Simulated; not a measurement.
AlSiH₄OBrF₂: several calculations on one system

Part 1: Relaxation

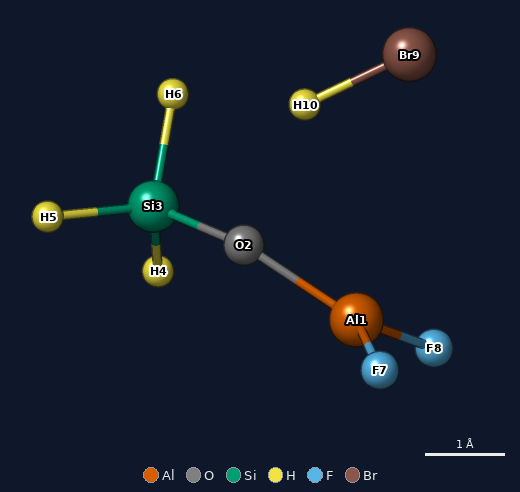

This is the input geometry for a relaxation of AlSiH$_{4}$OBrF$_{2}$. The picture is a ball-and-stick view, seen at a tilt.

The run was meant to prepare an end point of a later path (reaction) calculation, from a guessed geometry; whether the relaxed structure still is that end point isn't judged here.

These are results of RKS PBE0-D4/def2-SVP, not measurements.

Input
```yaml
crystal:
  periodic: [false, false, false]
  atoms:
    - { symbol: Al, position_ang: [-0.097044, -0.195888, 0.028063] }
    - { symbol: O, position_ang: [-0.33906, -0.151333, 1.750078] }
    - { symbol: Si, position_ang: [-1.365069, -0.526538, 3.006251] }
    - { symbol: H, position_ang: [-2.44647, -1.446801, 2.5431] }
    - { symbol: H, position_ang: [-0.586837, -1.182332, 4.095519] }
    - { symbol: H, position_ang: [-1.97479, 0.736113, 3.519757] }
    - { symbol: F, position_ang: [1.434194, -0.290721, -0.567978] }
    - { symbol: F, position_ang: [-1.383425, -0.264899, -0.998929] }
    - { symbol: Br, position_ang: [0.259655, 3.206672, 1.155856] }
    - { symbol: H, position_ang: [0.276547, 1.955329, 1.984381] }
basis:
  gaussian: { orbitals: def2-SVP }
hamiltonian:
  xc: pbe0
  dispersion: d4
relax:
  f_tol: 0.03
  max_steps: 50
```

Run as
```bash
dft run input.yaml --threads 4 --pin off --max-ram 5120MiB --backend cpu --events-out ev --progress --plain --runs-dir out
```

> Predict the outcome.

The energy falls by 1.503 eV in 34 geometry steps. Largest force component: 1.4 eV/Å at the start, 0.015 eV/Å at the end. The atom that moves furthest after the best rigid fit is Br9 (1.82 Å). Largest moves by element: Br 1.82 Å, F 1.80 Å, H 1.72 Å, O 1.18 Å, Al 0.76 Å, Si 0.24 Å. Some distances before and after: Br9–H10 1.501 → 3.434 Å, Al1–Br9 3.602 → 2.257 Å, O2–H10 2.207 → 0.965 Å, Al1–O2 1.740 → 1.905 Å. New bonds form, among them: Al1–Br9 (3.60 → 2.26 Å), O2–H10 (2.21 → 0.97 Å). Bonds break, among them: Br9–H10 (1.50 → 3.43 Å). Among the angles between lasting bonds that change: O2–Al1–F7 119.3° → 89.3°, Al1–O2–Si3 145.8° → 118.2°, O2–Al1–F8 120.6° → 106.1°. Among other motions, groups turn about O2–Si3 by about 75°. The run took 99 s on 4 threads of Arm Neoverse V2 (shared host), peak memory 0.36 GiB.

The structure at the end:

```xyz
10

Al    0.0283    0.5342    0.2009
O    -1.0745    0.7761    1.7348
Si   -1.1474   -0.5164    2.9143
H    -1.7326   -1.7014    2.2541
H     0.1913   -0.7202    3.5084
H    -2.0847    0.0531    3.9232
F     0.4829   -0.9785    0.7923
F    -0.9982    0.5308   -1.1075
Br    1.5277    2.2179    0.3105
H    -1.4152    1.6439    1.9852
```

After the run, drawn alike:

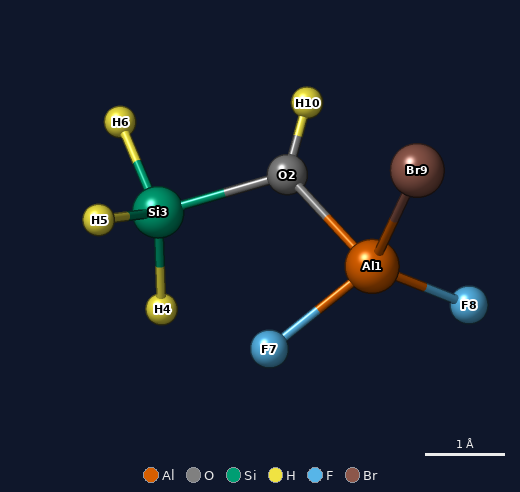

Limits of the set-up: the start holds two separate molecules, 2.2 Å apart at their closest, whose relative position is a soft coordinate.

Part 2: Relaxation

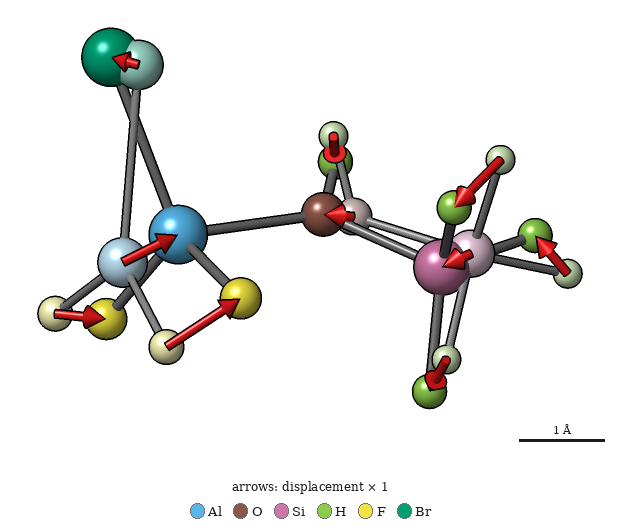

This is a relaxation of AlSiH4OBrF2. The starting structure is drawn faded, the final one solid; red arrows show the displacements, at their true length. The two geometries are superimposed by the best rigid fit.

A ball-and-stick model, seen at a tilt.

The run was meant to prepare an end point of a later path (reaction) calculation, from a guessed geometry; whether the relaxed structure still is that end point isn't judged here.

All numbers below come from RKS PBE0-D4/def2-SVP. (no spin polarisation; force threshold 0.03 eV/Å; at most 50 steps)

What happened in the run?

The atom that moves furthest after the best rigid fit is an F atom (1.05 Å). Largest moves by element: F 1.05 Å, H 0.93 Å, Al 0.74 Å, Si 0.41 Å, O 0.39 Å, Br 0.35 Å. Among the contacts that change: Al–O 2.955 → 1.904 Å, Al–Si 4.120 → 3.136 Å, Al–Br 2.363 → 2.257 Å, O–Si 1.692 → 1.752 Å. New bonds form, among them: Al–O (2.95 → 1.90 Å). Bond angles that change, for instance: O–Si–H 110.6° → 101.5°, H–Si–H 110.6° → 115.3°, F–Al–F 120.6° → 115.9°. Among other motions, groups turn about O–Si by about 90°. The energy falls by 28.7 kcal/mol in 21 geometry steps. Largest force component: 1.3 eV/Å at the start, 0.011 eV/Å at the end. The run took 55 s on 4 threads of Arm Neoverse V2, with other jobs on the host, peak memory 0.36 GiB.

Limits of the set-up: the start holds two separate molecules, 2.8 Å apart at their closest, whose relative position is a soft coordinate.

Part 3: Path

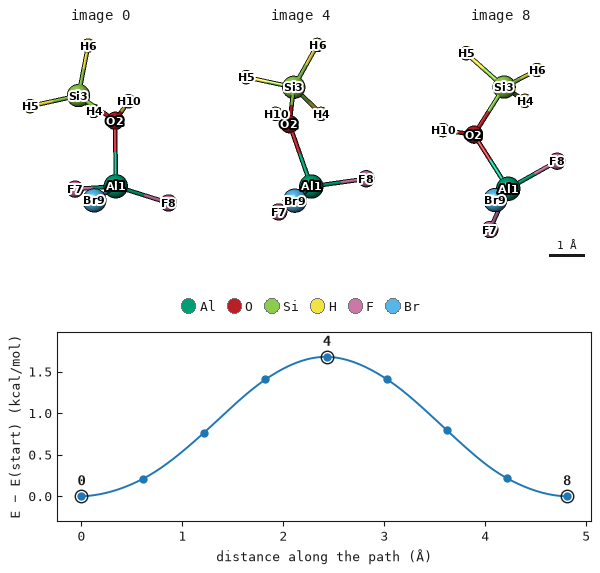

A nudged-elastic-band calculation for AlSiH4OBrF2. Images are numbered from 0 (start) to 8 (end). The picture is a ball-and-stick view, seen from a free direction.

Method: RKS PBE0-D4/def2-SVP. Set-up: 7 movable images; climbing image; force threshold 0.05 eV/Å; iteration limit 60; starting path through a guess of the saddle point.

### Read off the barrier and say what moves.

The two ends have the same energy, and the highest point, image 4, lies 1.68 kcal/mol above the start. No bond forms or breaks between the ends. Bond angles that change up to the highest image, for instance: O2–Al1–F7 89.3° → 101.2°, Al1–O2–H10 121.8° → 112.7°. The band converged in 15 iterations, with a climbing image at the top. At the top, the vibrational analysis gives one imaginary mode (52i cm⁻¹), as a transition state must have.
